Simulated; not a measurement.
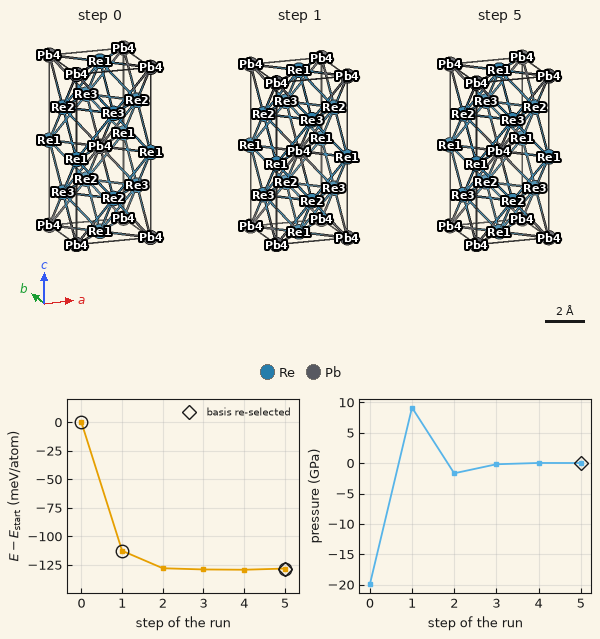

Frames of a relaxation of a crystal of Re3Pb (built on the TiAl3 (D0_22)_139 type) (coarse preliminary run), marked on the history of the run. A ball-and-stick model of the conventional cell (2 times the calculation's cell), seen slightly off an axis. Lengths and directions refer to the drawn axes.

Case: TiAl3 (D0_22) type (I4/mmm, No. 139).

The calculation used an electronic-structure code, DFT PBE, scalar-relativistic, plane waves, PAW. (plane-wave cutoff 420 eV; k-point mesh 6 × 6 × 6; occupations gaussian; smearing width 0.1 eV; no spin polarisation; cell and atoms relaxed; force threshold 0.04 eV/Å; at most 70 steps)

What happens along the run?

The atoms keep their places relative to the cell (all moves are under 0.005 Å). The drawn cell changes as follows: a = b 4.051 → 3.945 Å (−2.6 %), c 9.048 → 8.595 Å (−5.0 %); the volume changes by −9.9 %. Some distances before and after: Re1–Re2 3.036 → 2.917 Å, Re2–Pb4 3.036 → 2.917 Å, Re1–Pb4 2.864 → 2.790 Å, Re2–Re3 2.864 → 2.790 Å. The space group stays I4/mmm (No. 139). After 4 accepted moves (5 points after the start) the energy has fallen by 128 meV per atom. All forces vanish by symmetry, so only the cell relaxes. Pressure: −19.96 GPa at the start and 0.03 GPa at the end. The SCF was repeated once at an unchanged geometry on a basis and grid sized afresh for the cell, which shifted the energy by 1.0 meV per atom at most. From step 0 to 1: volume −12.8 %, energy −113 meV per atom. From step 1 to 5: volume +3.4 %, energy −15.6 meV per atom.

| step | E − E(0), meV/atom | pressure, GPa | volume, Å³/atom | note |
| --- | --- | --- | --- | --- |
| 0 | 0.00 | -19.96 | 18.559 |  |
| 1 | -112.56 | 9.16 | 16.177 |  |
| 2 | -127.87 | -1.66 | 16.846 |  |
| 3 | -128.93 | -0.17 | 16.742 |  |
| 4 | -129.18 | 0.04 | 16.725 |  |
| 5 | -128.14 | 0.03 | 16.725 | same geometry, new basis |

The PBE cell relaxation behind this (4 atoms in its input) took 35 s on one thread of Arm Neoverse V1, with a peak memory of 0.39 GiB. Command: `dft run input.yaml --threads 1 --pin off --max-ram 2560MiB --backend cpu --events-out ev --progress --plain --runs-dir out`. The host was shared, and the program was a development build.
